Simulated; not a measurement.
**LuSb5: a trial structure relaxed**

Aim: relax a trial structure of LuSb5 and see where it ends.

Program: an electronic-structure code. Level of theory: DFT PBE, scalar-relativistic, plane waves, PAW. These are calculated values, not measurements.

### 1 The structure to begin with

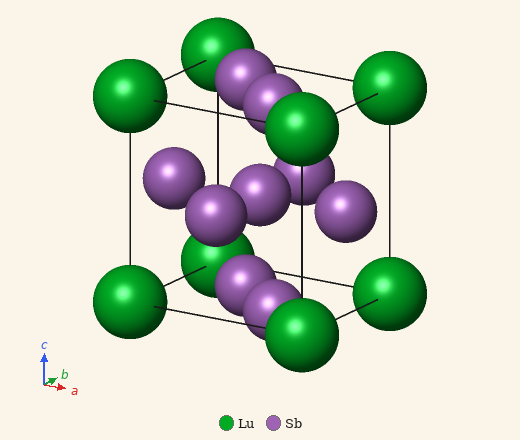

Start, viewed slightly off an axis; lutetium green, antimony purple. Atoms on the faces are drawn again on the opposite ones.

As a file:

```
CELL_PARAMETERS angstrom
6.47115 0.00000 0.00000
-3.23557 5.60418 0.00000
0.00000 0.00000 5.11492
ATOMIC_POSITIONS crystal
Lu 0.00000 0.00000 0.00000
Sb 0.33333 0.66667 0.00000
Sb 0.66667 0.33333 0.00000
Sb 0.50000 0.00000 0.50000
Sb 0.50000 0.50000 0.50000
Sb 0.00000 0.50000 0.50000
```

A structure generator made this guess: species swapped into a database cell of NdCo5 (P6/mmm, No. 191), with Lu on the Nd sites and Sb on the Co sites. Its size is a rough estimate.

### 2 Probe: one point on a coarse mesh

File input.yaml:

```yaml
crystal:
  lattice:
    - [6.47114937, 0.0, 0.0]
    - [-3.23557469, 5.60417975, 0.0]
    - [0.0, 0.0, 5.11492045]
  atoms:
    - { symbol: Lu, position: [0.0, 0.0, 0.0] }
    - { symbol: Sb, position: [0.33333333, 0.66666667, 0.0] }
    - { symbol: Sb, position: [0.66666667, 0.33333333, 0.0] }
    - { symbol: Sb, position: [0.5, 0.0, 0.5] }
    - { symbol: Sb, position: [0.5, 0.5, 0.5] }
    - { symbol: Sb, position: [0.0, 0.5, 0.5] }
basis:
  ecutwfc: 420
kpoints:
  mp_grid: { grid: [3, 3, 4] }
hamiltonian:
  xc: pbe
scf:
  occupations: { method: gaussian, width: 0.1 }
  lower_state_search: "off"
output:
  forces: true
  stress: true
  eigenvalues: true
```

Started as:

```bash
$ dft run input.yaml --threads 1 --pin off --max-ram 2560MiB --backend cpu --events-out ev --progress --plain --runs-dir out
```

Standard output, cut to the lines that bear on the results:

```text
[...]
SCF converged after 10 iterations
Free energy (F): -47152.911202 eV
[...]
E sigma→0 (E₀):  -47152.895771 eV
Entropy (-TS):   -0.030861 eV (-5.144 meV/atom)
Fermi energy:    10.409193 eV
[...]
--- Forces (eV/Å), atoms counted from 1 ---
  atom   1  Lu     0.00000000    -0.00000000     0.00000000
  atom   2  Sb    -0.00000000    -0.00000000     0.00000000
  atom   3  Sb     0.00000000     0.00000000    -0.00000000
  atom   4  Sb     0.00000000    -0.00000000     0.00000000
  atom   5  Sb     0.00000000     0.00000000     0.00000000
  atom   6  Sb     0.00000000     0.00000000     0.00000000
[...]
--- Stress (GPa, compression-positive) ---
       -1.675494      -0.000000       0.000000
       -0.000000      -1.675494       0.000000
        0.000000       0.000000       1.564748
  P = ⅓ Tr σ = -0.5954 GPa (-5.954 kbar)
--- Band table (eV; the first three rows and the last of 9) ---
[...]
```

Run time: 16 s. Hardware: 1 thread of Intel Xeon at 2.50GHz (Skylake/Cascade Lake), shared host; peak memory 0.49 GiB.

From the probe: pressure -0.6 GPa, largest force 0.00 eV/Å, gap on this mesh none (metal). The relaxation goes to the converged mesh at once.

(Continued in part 2 of 3.)
